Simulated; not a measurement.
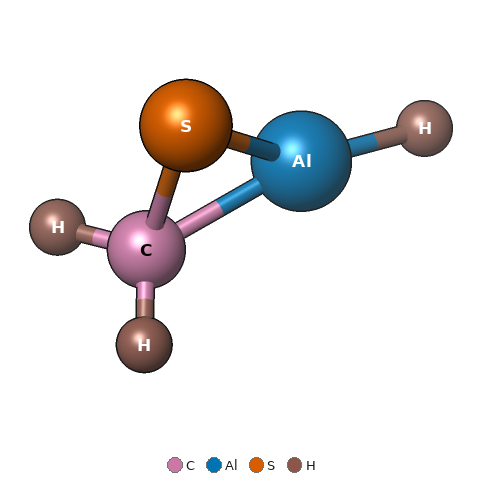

A ball-and-stick model of a molecule.

The geometry was computed by an optimisation with PBE0-D4/def2-TZVP. No frequency run is at hand to confirm it as a minimum.

Description:

The molecule is CH₃AlS. As SMILES it reads `[CH2]1[AlH][S]1`. This geometry has Cs symmetry.

More results for the same structure follow; atom numbers are the same in all pictures, views and colours differ.

## Shape

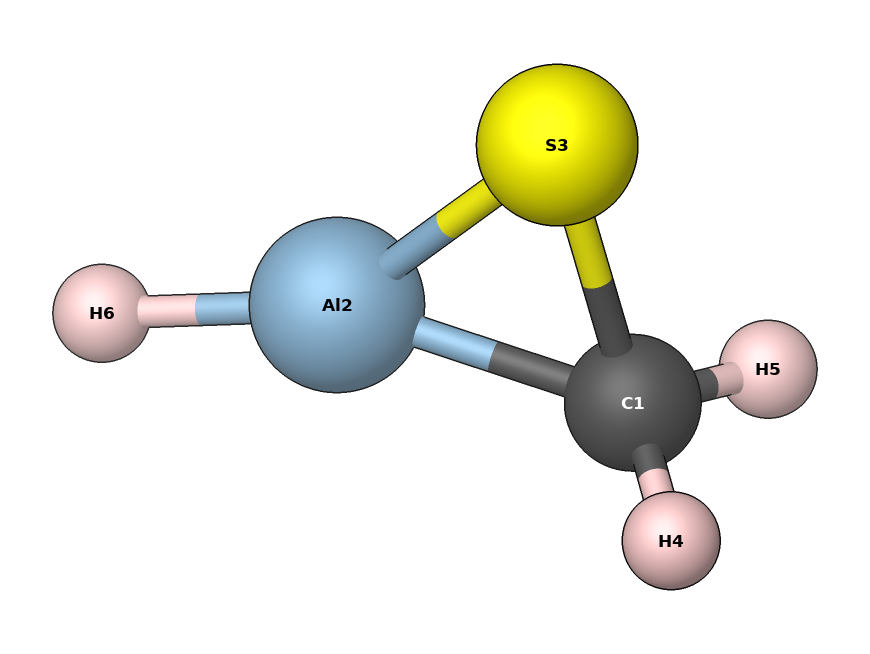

Atoms carry their numbers in the input. No frequency run is at hand to confirm it as a minimum.

Estimate the angles Al2–C1–S3, Al2–C1–H4, S3–C1–H4, H4–C1–H5, C1–Al2–S3, C1–Al2–H6, S3–Al2–H6, C1–S3–Al2.

```tsv
angle	degrees
Al2–C1–S3	67.2
Al2–C1–H4	122.7
S3–C1–H4	111.1
H4–C1–H5	111.3
C1–Al2–S3	56.3
C1–Al2–H6	155.5
S3–Al2–H6	148.2
C1–S3–Al2	56.5
```

## Charges

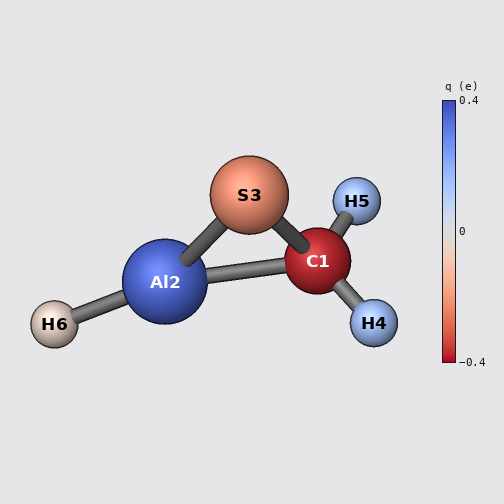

Atoms are coloured by their Mulliken charges. No frequency run is at hand to confirm it as a minimum. Level of theory: RKS PBE0-D4/def2-TZVP.

Which atom carries the highest charge (most positive or least negative)?

Al2 (0.34 e).

And the lowest?

C1 (−0.37 e).

List the Mulliken charges.

```tsv
atom	value (e)
C1	−0.37
Al2	0.34
S3	−0.22
H4	0.14
H5	0.14
H6	−0.04
```

## Electronic properties

No frequency run is at hand to confirm it as a minimum. Level of theory: RKS PBE0-D4/def2-TZVPP.

Estimate the HOMO energy (Kohn–Sham orbital).

−6.90 eV.

What is the HOMO–LUMO gap?

5.59 eV.

## Dipole moment

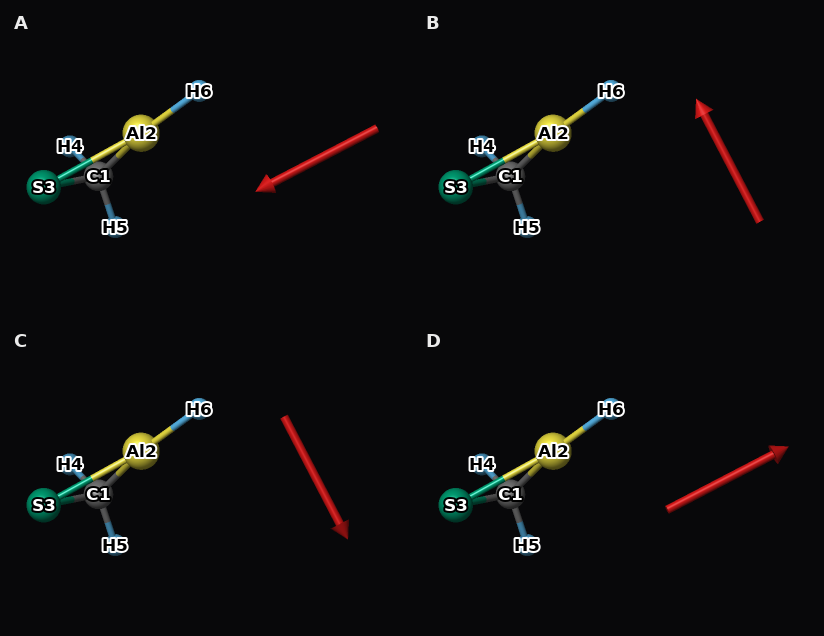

The same molecule four times, each with an arrow. No frequency run is at hand to confirm it as a minimum. Level of theory: RKS PBE0-D4/def2-TZVP.

Which arrow points along the dipole moment, from the negative to the positive end?

D. The dipole moment is 2.40 D; it points from the side of S3 to the side of H6 (the outermost atoms at the two ends).

Mulliken values depend strongly on the basis set and can even reverse the polarity of a bond.

Wall time of the runs with 6 atoms in the input: PBE0-D4/def2-TZVPP, 2 s; PBE0-D4/def2-TZVP relaxation, 16 s. They ran on 2 threads of Arm Neoverse V2. Launch command: `dft run in.yaml --threads 2 --pin off --events-out ev --progress --plain --max-ram 4352MiB`. Each time covers all that its run computed. The hosts were shared, and the program was a development build.
